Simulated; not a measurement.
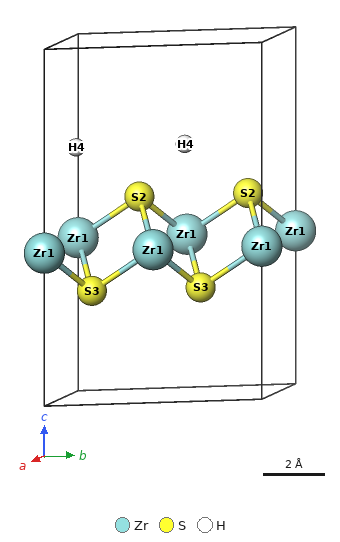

*The input geometry (ball-and-stick view of the 1 × 2 repeat of the cell, with the vacuum cut short, seen slightly off an axis; atoms are numbered from 1 in the order of the input). An atom can appear more than once, as a periodic image.*

# Run report: ZrHS2, single-point calculation (part 1 of 2)

System: ZrHS2 (slab, 4 atoms in the cell).
Method: DFT PBE+D3(BJ), scalar-relativistic, plane waves, PAW, PAW set soft_1, spin-polarised.

Figures and captions count atoms from 1; the log counts them from 0 in places.

## Log
```
Engine: dft, x86_64-unknown-linux-gnu
Pseudopotentials: kind: paw
Pseudopotential: Zr, paw, valence charge 12, recommended cutoff 420 eV (normal), [file]
Pseudopotential: S, paw, valence charge 6, recommended cutoff 420 eV (normal), [file]
Pseudopotential: H, paw, valence charge 1, recommended cutoff 420 eV (normal), [file]
Functional definition: PBE
  parameter kappa = 0.804
  parameter beta = 0.06672455060314922
  exchange = pbe_x(kappa = kappa, mu = beta*pi^2/3)
  correlation = pbe_c(beta = beta)
Crystal: 4 atoms, lattice volume = 229.703 Å³
Basis set: ecut = 420 eV, 4399 PW (Γ), exchange–correlation on 50×50×270 points (8 copies of the dense FFT grid, shifted against one another)
Bands: 17, of which v1, the nominal top of the filled ones, is band 13 counted from 1 (12 counted from 0)
Symmetry: 2 space group operations
k-points: 25 of 81 (time reversal used)
Non-local potential: Zr, projectors of the file, l = 0: 3, l = 1: 2, l = 2: 2, l = 3: 1
Non-local potential: S, projectors of the file, l = 0: 2, l = 1: 2, l = 2: 1
Non-local potential: H, projectors of the file, l = 0: 2, l = 1: 1
PAW form: soft (Blöchl's): semilocal exchange-correlation on the pseudo side does not see the compensation charge
PAW one-centre angular grid: Zr, 590 points (default); XC on 64 Gauss nodes
PAW one-centre angular grid: S, 110 points (default); XC on 64 Gauss nodes
PAW one-centre angular grid: H, 110 points (default); XC on 64 Gauss nodes
Starting moments: Σ|m| = 1 μB on 1 of 4 sites
Initial wavefunctions: pseudopotential atomic-orbital guess
Functional: x = pbe(κ = 0.804, μ = 0.2195149727645171), c = pbe(β = 0.06672455060314922)
SCF iter   1: F=—  HF=-6007.863742 eV  |F-HF|=—  |Δ(HF+E_count)|=         —  Δρ=1.39e-2 (↑1.39e-2 ↓1.37e-2)  dr2=2.76e0  dr2_m=5.14e-3  M=1.000 μB ∫|m|=1.005 μB  β_m=1.00  ethr=3.10e-3  p=0.000 e·Å  D=3.07e-7 V/Å  ΔV_dip=-0.00 eV  dr2_dipole=1.21e-3  V_vac-E_F(+/−)=6.76/6.76 eV  ⟨swp⟩=10.8  Hψ=6471  notcnv=0
efield: sawtooth ramp at fractional position 0.8020 (placed from the atoms, in the widest stretch of the axis that holds none; the zero of the levels goes with the place), width 0.0400; the density the first Hamiltonian is built on has a dipole p = 0.000 e·Å; the dipole correction subtracts the counter field D = 3.07e-7 V/Å, which shifts the + side's vacuum level by -0.00 eV against the − side's; the planar-averaged density in the ramp window peaks in size at 1.7e-6 e/Å³
preconditioner: auto → none  [insulator: Δε(μ)=1.130 eV  Ē_g=8.390 eV  σ=0.050 eV  W_gap=1.00  n_scr=10 (ndim 8)  ℏωp=10.1 eV  f_vac=0.609  D(μ)=0.00/eV (n_scr^D=0)  ε∞_Penn≈2.4]
SCF iter   2: F=—  HF=-6007.135917 eV  |F-HF|=—  |Δ(HF+E_count)|=   7.28e-1  Δρ=6.39e-3 (↑6.39e-3 ↓6.17e-3)  dr2=4.16e-1  dr2_m=1.52e-3  M=1.000 μB ∫|m|=1.016 μB  β_m=1.00  ethr=3.10e-3  p=0.017 e·Å  D=1.31e-2 V/Å  ΔV_dip=-0.26 eV  dr2_dipole=3.10e-3  V_vac-E_F(+/−)=6.29/6.55 eV  ⟨swp⟩=3.6  Hψ=2160  notcnv=0  defer=25  κ⁻¹=1.0e0(r=1)
SCF iter   3: F=—  HF=-6007.076059 eV  |F-HF|=—  |Δ(HF+E_count)|=   5.99e-2  Δρ=4.02e-3 (↑4.02e-3 ↓3.81e-3)  dr2=1.39e-1  dr2_m=7.19e-4  M=1.000 μB ∫|m|=1.021 μB  β_m=1.00  ethr=1.67e-3  p=-0.014 e·Å  D=-1.14e-2 V/Å  ΔV_dip=0.23 eV  dr2_dipole=8.63e-3  V_vac-E_F(+/−)=5.99/5.76 eV  ⟨swp⟩=2.3  Hψ=1328  notcnv=0  defer=25  κ⁻¹=2.3e-1(r=2)
SCF iter   4: F=—  HF=-6007.074918 eV  |F-HF|=—  |Δ(HF+E_count)|=   1.14e-3  Δρ=2.89e-3 (↑2.89e-3 ↓2.64e-3)  dr2=8.36e-2  dr2_m=5.11e-4  M=1.000 μB ∫|m|=1.020 μB  β_m=1.00  ethr=5.56e-4  p=0.019 e·Å  D=1.50e-2 V/Å  ΔV_dip=-0.30 eV  dr2_dipole=1.65e-2  V_vac-E_F(+/−)=5.74/6.04 eV  ⟨swp⟩=3.0  Hψ=1347  notcnv=0  defer=25  κ⁻¹=6.3e-2(r=3)
SCF iter   5: F=—  HF=-6007.069869 eV  |F-HF|=—  |Δ(HF+E_count)|=   5.05e-3  Δρ=2.10e-3 (↑2.10e-3 ↓2.02e-3)  dr2=2.36e-2  dr2_m=2.13e-4  M=1.000 μB ∫|m|=1.021 μB  β_m=1.00  ethr=3.34e-4  p=-0.010 e·Å  D=-7.57e-3 V/Å  ΔV_dip=0.15 eV  dr2_dipole=8.38e-4  V_vac-E_F(+/−)=5.95/5.80 eV  ⟨swp⟩=2.6  Hψ=1335  notcnv=0  defer=25  κ⁻¹=3.9e-3(r=4)
SCF iter   6: F=—  HF=-6007.071822 eV  |F-HF|=—  |Δ(HF+E_count)|=   1.95e-3  Δρ=2.45e-4 (↑2.45e-4 ↓2.32e-4)  dr2=6.53e-4  dr2_m=5.62e-6  M=1.000 μB ∫|m|=1.021 μB  β_m=0.30  ethr=9.42e-5  p=-0.010 e·Å  D=-8.18e-3 V/Å  ΔV_dip=0.16 eV  dr2_dipole=6.72e-5  V_vac-E_F(+/−)=5.93/5.77 eV  ⟨swp⟩=2.6  Hψ=1289  notcnv=0  defer=25  κ⁻¹=5.3e-5(r=5)
SCF iter   7: F=—  HF=-6007.071888 eV  |F-HF|=—  |Δ(HF+E_count)|=   6.55e-5  Δρ=1.39e-4 (↑1.39e-4 ↓1.26e-4)  dr2=2.26e-4  dr2_m=6.81e-7  M=1.000 μB ∫|m|=1.021 μB  β_m=1.00  ethr=2.61e-6  p=-0.006 e·Å  D=-4.43e-3 V/Å  ΔV_dip=0.09 eV  dr2_dipole=1.83e-5  V_vac-E_F(+/−)=5.87/5.78 eV  ⟨swp⟩=2.2  Hψ=1435  notcnv=0  defer=25  κ⁻¹=2.9e-5(r=6)
SCF iter   8: F=—  HF=-6007.071858 eV  |F-HF|=—  |Δ(HF+E_count)|=   2.99e-5  Δρ=5.73e-5 (↑5.73e-5 ↓5.44e-5)  dr2=1.28e-5  dr2_m=1.64e-7  M=1.000 μB ∫|m|=1.022 μB  β_m=1.00  ethr=9.04e-7  p=-0.006 e·Å  D=-5.11e-3 V/Å  ΔV_dip=0.10 eV  dr2_dipole=5.67e-8  V_vac-E_F(+/−)=5.88/5.78 eV  ⟨swp⟩=2.0  Hψ=1200  notcnv=0  defer=25  κ⁻¹=2.5e-6(r=7)
SCF iter   9: F=—  HF=-6007.071923 eV  |F-HF|=—  |Δ(HF+E_count)|=   6.48e-5  Δρ=1.65e-5 (↑1.65e-5 ↓1.20e-5)  dr2=1.40e-6  dr2_m=7.78e-8  M=1.000 μB ∫|m|=1.022 μB  β_m=1.20  ethr=5.11e-8  p=-0.006 e·Å  D=-5.03e-3 V/Å  ΔV_dip=0.10 eV  dr2_dipole=9.48e-8  V_vac-E_F(+/−)=5.88/5.78 eV  ⟨swp⟩=2.2  Hψ=1426  notcnv=0  defer=25
Mixer restart at iter 9: flushing history
spin-set hold released at iteration 9 (site moments contracting): the magnetisation degrees of freedom join the quasi-Newton model from the next iteration; the mixer history was flushed
SCF iter  10: F=—  HF=-6007.071927 eV  |F-HF|=—  |Δ(HF+E_count)|=   4.04e-6  Δρ=8.24e-6 (↑8.24e-6 ↓8.10e-6)  dr2=9.18e-7  dr2_m=2.91e-9  M=1.000 μB ∫|m|=1.022 μB  β_m=1.20  ethr=5.60e-9  p=-0.007 e·Å  D=-5.15e-3 V/Å  ΔV_dip=0.10 eV  dr2_dipole=1.75e-7  V_vac-E_F(+/−)=5.88/5.78 eV  ⟨swp⟩=2.2  Hψ=1199  notcnv=0  defer=25  κ⁻¹=1.0e0(r=1)
density mixer auto → broyden: gapped, with few screened modes (density of states about μ 0.23 of a free-electron gas's, 10 screened modes)
SCF iter  11: F=—  HF=-6007.071929 eV  |F-HF|=—  |Δ(HF+E_count)|=   2.63e-6  Δρ=6.47e-6 (↑6.47e-6 ↓6.29e-6)  dr2=4.49e-7  dr2_m=5.00e-10  M=1.000 μB ∫|m|=1.022 μB  β_m=1.20  ethr=3.67e-9  p=-0.006 e·Å  D=-5.06e-3 V/Å  ΔV_dip=0.10 eV  dr2_dipole=9.04e-8  V_vac-E_F(+/−)=5.88/5.78 eV  ⟨swp⟩=2.0  Hψ=1065  notcnv=0  defer=25  κ⁻¹=1.1e-1(r=2)
SCF iter  12: F=—  HF=-6007.071932 eV  |F-HF|=—  |Δ(HF+E_count)|=   2.85e-6  Δρ=4.14e-6 (↑4.09e-6 ↓4.14e-6)  dr2=6.76e-8  dr2_m=2.75e-10  M=1.000 μB ∫|m|=1.022 μB  β_m=1.20  ethr=4.00e-10  p=-0.006 e·Å  D=-5.10e-3 V/Å  ΔV_dip=0.10 eV  dr2_dipole=5.13e-10  V_vac-E_F(+/−)=5.88/5.78 eV  ⟨swp⟩=13.6  Hψ=7101  notcnv=0  κ⁻¹=1.3e-2(r=3)
iter 13 met the thresholds in force, and the SCF goes on: an eigenvalue changes by 0.16 meV, over its tolerance of 0.06 meV (output.eigenvalues, Limitations)
SCF iter  13: F=-6007.071935 eV  HF=-6007.071934 eV  |F-HF|=4.44e-7  |Δ(HF+E_count)|=   2.19e-6  Δρ=1.75e-6 (↑1.75e-6 ↓1.74e-6)  dr2=1.39e-8  dr2_m=4.10e-11  M=1.000 μB ∫|m|=1.022 μB  β_m=1.20  ethr=2.70e-10  p=-0.006 e·Å  D=-5.10e-3 V/Å  ΔV_dip=0.10 eV  dr2_dipole=3.42e-10  V_vac-E_F(+/−)=5.88/5.78 eV  ⟨swp⟩=11.7  Hψ=6890  notcnv=0  κ⁻¹=3.5e-3(r=4)
SCF iter  14: F=-6007.071935 eV  HF=-6007.071935 eV  |F-HF|=8.43e-8  |Δ(HF+E_count)|=   3.87e-7  Δρ=8.27e-7 (↑8.15e-7 ↓8.27e-7)  dr2=2.82e-9  dr2_m=3.41e-12  M=1.000 μB ∫|m|=1.022 μB  ethr=5.54e-11  p=-0.006 e·Å  D=-5.10e-3 V/Å  ΔV_dip=0.10 eV  dr2_dipole=1.18e-12  V_vac-E_F(+/−)=5.88/5.78 eV  ⟨swp⟩=7.3  Hψ=5355  notcnv=0
SCF 1 converged in 14 iterations: F = -6007.071935 eV  dr2 = 2.82e-9
  greatest PAW one-centre occupation: 0.997 electrons in one spin orbital (limit 2), on the Zr atom at site 0 (counted from 0), in its partial waves of l = 0
```

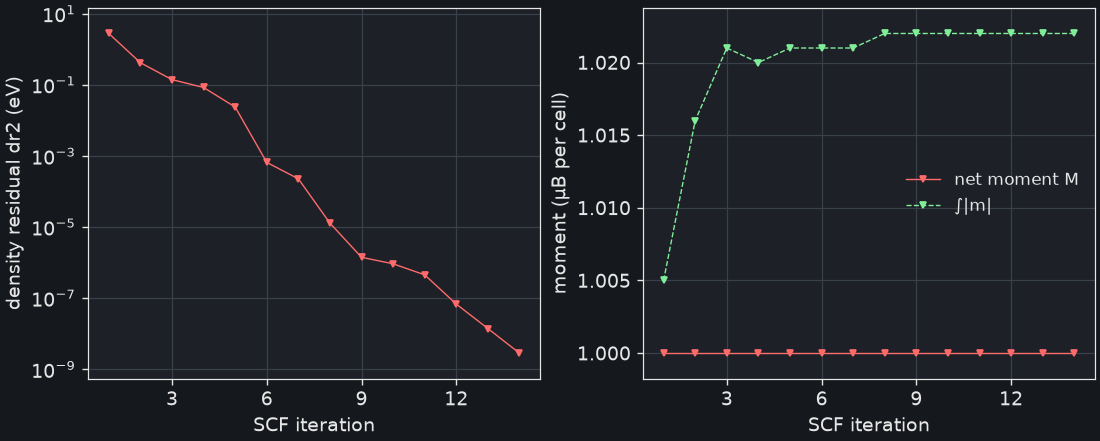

*Convergence of the self-consistent field: density residual dr2 and magnetic moment against the SCF iteration.*

The residual falls at every step. The net moment stays at 1.0 μB per cell.

```
WARN: The output density's exchange-correlation potential varies sharply where the density is thin. Do not read a vacuum level from v_tot or v_xc, or from such a field of the output density. On a cell that repeats whose density bears no net charge and no dipole along the vacuum's axis use v_es (v_loc + v_h of the components); under efield.dipole_correction with no amplitude use v_es + v_field, which holds any external_charges[].barrier, or the levels of the report's work_function block, which leave it out; under a non-zero efield.amplitude the vacuum is tilted and has no level; on a cell that repeats and bears such a dipole with no correction it is tilted too, and efield.dipole_correction with no amplitude gives each side of its ramp a level where efield: is served; in a cell that repeats whose density bears a net charge (total_charge, or a fill off its count) it is curved and has none; of a slab under crystal.periodic whose density bears no net charge use v_es, which has a level on each side, short of where the two are joined; of another it falls or rises all the way out and has none; of a slab beside external_charges read slab_vacuum_level instead, which it has where they leave it neutral. The grid or the basis barely resolves most such structure, and the values can differ between equally converged runs; as a rule a tighter scf.convergence.dr2_threshold does not remove it. Where the density itself ripples (under the LDA too) a higher basis.ecutwfc lessens it. The files hold the spikes' plane waves up to the density's cutoff. Files: v_tot_of_output_density and the like, and their columns of v_z.tsv (output.write_potential); v_xc_of_output_density and the like, and their columns of v_comp_z.tsv (output.write_potential_components). Measured: with its Gaussian average of σ = 0.25 Å subtracted twice, the exchange-correlation potential is over 0.1 eV at 432 of the grid points where the equally averaged density (valence and model cores) is under 1e-3 e/Å³, and 0.461 eV at the most among them, at an averaged density of 8.2e-4 e/Å³. The input density's (outcome.potential() and, of a run that writes arrays, v_tot and v_xc) is over 0.1 eV, so measured, at 428 points of its own thin density, 0.462 eV at the most. See output.write_potential in the manual, Limitations
this state was not tested for a lower state beside it, because the mixer in use, unlike msr1, does not test its closes by its own steps (another_mixer; see scf.mixing.algorithm and scf.lower_state_search)
SCF converged after 14 iterations
an eigenvalue changed by more than its tolerance at an iteration that met the thresholds in force, so the SCF went on 1 time: the last check found none over its tolerance
Magnetization: 1.0000 μB (13.0000 up, 12.0000 down)
Absolute magnetization: 1.0217 μB (∫|ρ↑−ρ↓|, with the PAW one-centre terms)
Spin contamination: 0.0032 ħ² per cell (⟨S²⟩ above its minimum at these occupations)
Per-site moments (μB) at R_I (Å): [(0.035024010771842314, 1.0570522218948593), (0.017443159193274427, 1.0570522218948593), (0.01213602581558247, 1.0570522223625236), (0.7683935600066545, 1.0991907038472268)]
Free energy (F): -6007.071935 eV
Harris-Foulkes:  -6007.071935 eV  (|F-HF|=8.43e-8)
Internal energy: -6007.071935 eV  (E = F + TS)
E sigma→0 (E₀):  -6007.071935 eV
Fermi energy:    -1.744397 eV
Dipole field:    D = -0.005101 V/Å  (p = -0.006475 e·Å, saw-weighted, corrected)
Work function:   Φ+ = 5.8824 eV   Φ− = 5.7808 eV
Levels:          The Fermi level and band energies are counted from a zero that moves with the ramp; work functions are not
```

The PBE+D3(BJ) single point behind this (4 atoms in its input) took 26 s (wall time) on one thread of Intel Xeon Platinum 8488C (Sapphire Rapids), with a peak memory of 0.53 GiB. Command: `dft run input.yaml --threads 1 --pin off --max-ram 3072MiB --backend cpu --events-out ev --progress --plain --runs-dir out`. The host was shared with other jobs. The program was a development build.
